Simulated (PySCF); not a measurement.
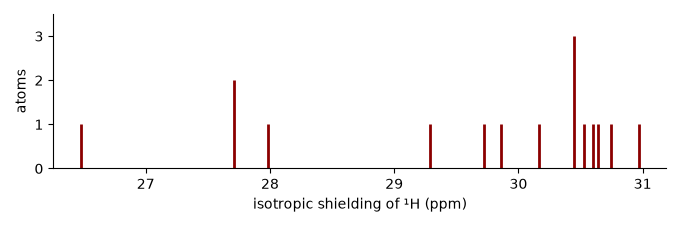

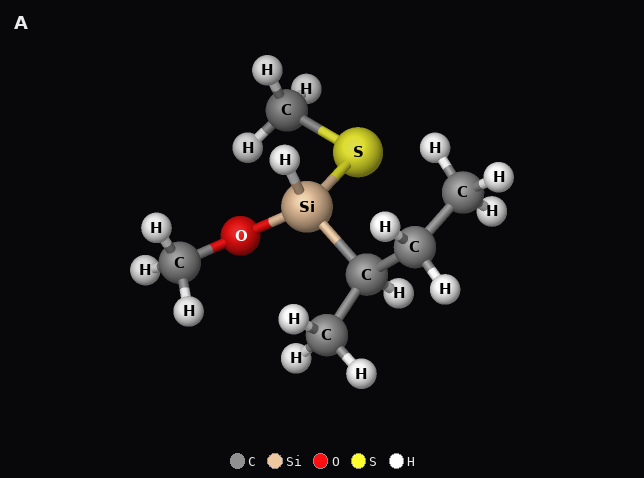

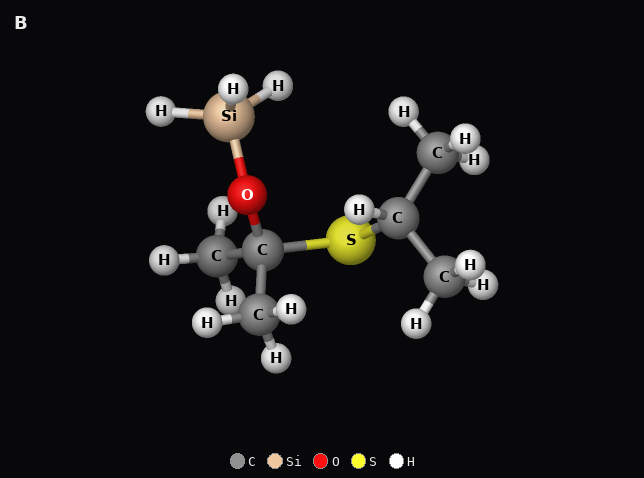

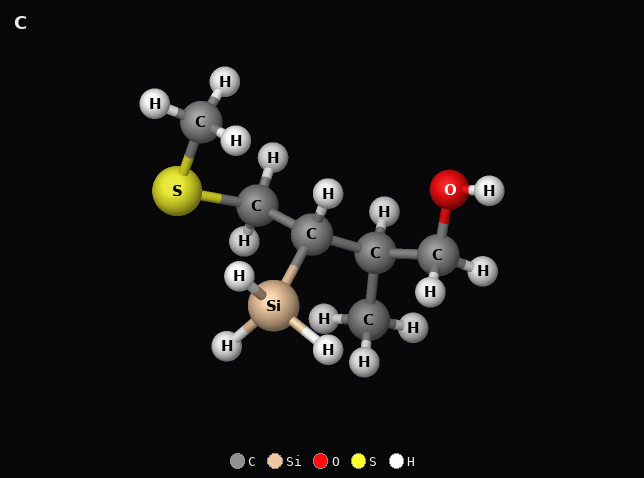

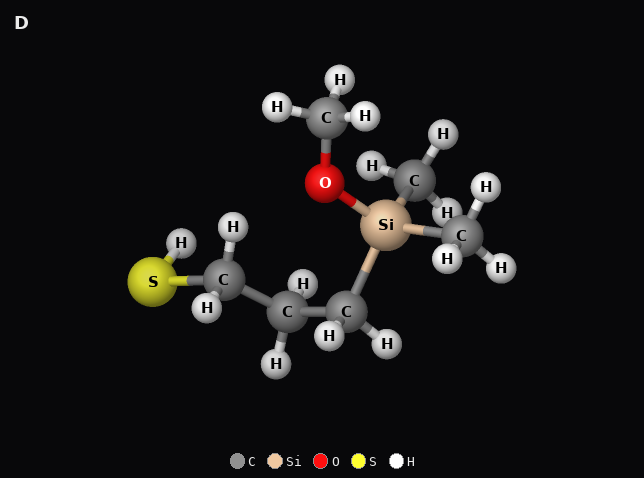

The sticks are computed shieldings of one of the molecules, for one fixed geometry (GFN2-xTB) with near-equal lines merged to their mean. Low shielding means a high chemical shift. Method: GIAO PBE0/pcSseg-1 NMR shielding, non-relativistic, gas phase (PySCF 2.14.0).

Which molecule gives this pattern?

A, `CC[C@@H](C)[Si@H](OC)SC`. Its 16 H atoms give lines at 26.48, 27.71 (2 atoms), 27.98, 29.29, 29.73, 29.86, 30.17, 30.45 (3 atoms), 30.53, 30.60, 30.64, 30.75, 30.97 ppm.

The geometry is semi-empirical. Around Si such bond lengths and angles can be off by a tenth of an ångström or more and by several degrees, and values that hang on the shape move with them.

Timing: 4 timed runs behind this (PBE0/pcSseg-1 NMR shielding; inputs of 25 atoms) needed 63 to 78 s of wall time each, on one thread of Arm Neoverse V1. The hosts were shared with other jobs, which can slow a run.
